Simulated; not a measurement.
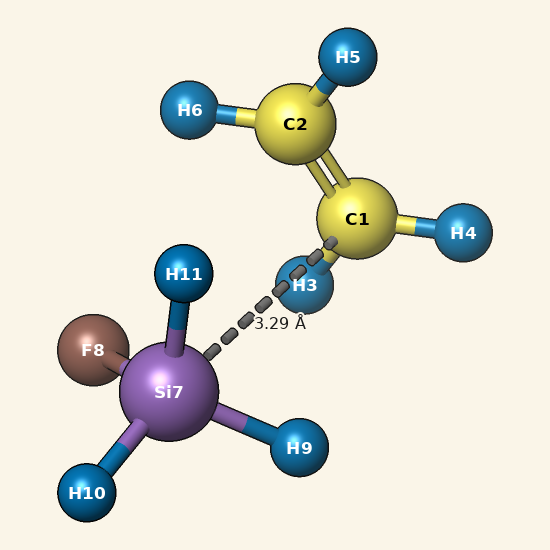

Two molecules or ions; the broken line marks their closest contact (measured against van der Waals radii). Geometry: a pair of rigid molecules at a changed separation. Program: an electronic-structure code.

**Which two species are they?**

C2H4 and FH3Si (`C=C.F[SiH3]`).

Give the counterpoise-corrected interaction energy (kJ/mol, monomers kept as in the pair) with RHF-CCSD(T) (frozen core)/def2-TZVPPD; ωB97M-V/def2-TZVPPD; PBE0-D4/def2-TZVPPD; r2SCAN-D4/def2-TZVPPD; PBE-D4/def2-TZVPPD.

```tsv
level	interaction energy (kJ/mol)
RHF-CCSD(T) (frozen core)/def2-TZVPPD	−1.8
ωB97M-V/def2-TZVPPD	−5.4
PBE0-D4/def2-TZVPPD	−5.2
r2SCAN-D4/def2-TZVPPD	−5.6
PBE-D4/def2-TZVPPD	−5.1
```

Time and hardware: 15 timed runs behind this (inputs of 5 to 11 atoms) took 1.1 to 92 s of wall time each (median 1.9 s), on 4 threads of Intel Xeon 6975P-C. The hosts were shared with other jobs. The program was a development build.
